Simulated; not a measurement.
# NaLuS₂ seen along its three axes

NaLuS₂ in the tetragonal space group P4̄m2, a = 4.140 Å and c = 6.531 Å. The picture shows the structure after relaxing cell and atoms with PBEsol.

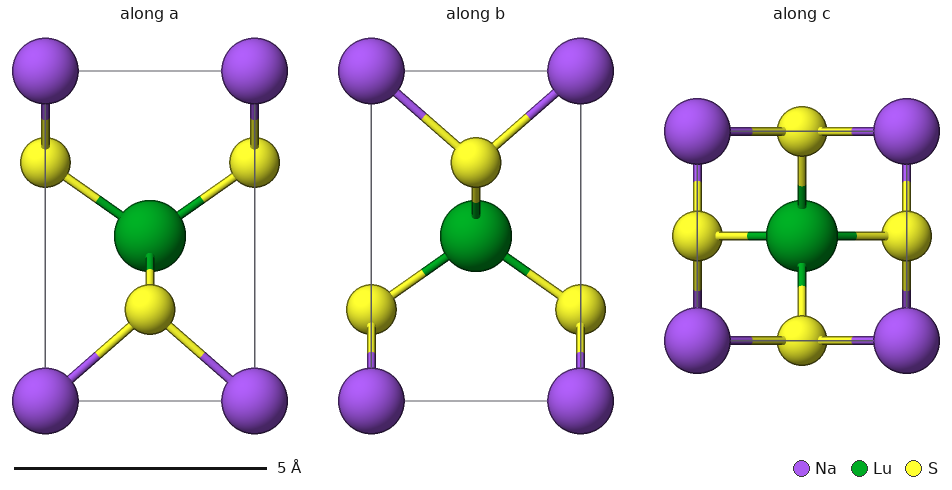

Down c the outline of the cell is a square, 4.14 Å on a side. The other two views show the cell's height c = 6.53 Å.

Atoms that lie behind one another merge in such a view: the 13 balls drawn show at 8 places down a, 8 places down b and 9 places down c.

The structure was constructed for the calculation and doesn't come from an experiment.

Run time: 18 s on 2 threads of Arm Neoverse V2, shared host (cell relaxation, PBEsol, NaLuS2, 4 atoms, k-mesh 6×6×4, cutoff 420 eV).
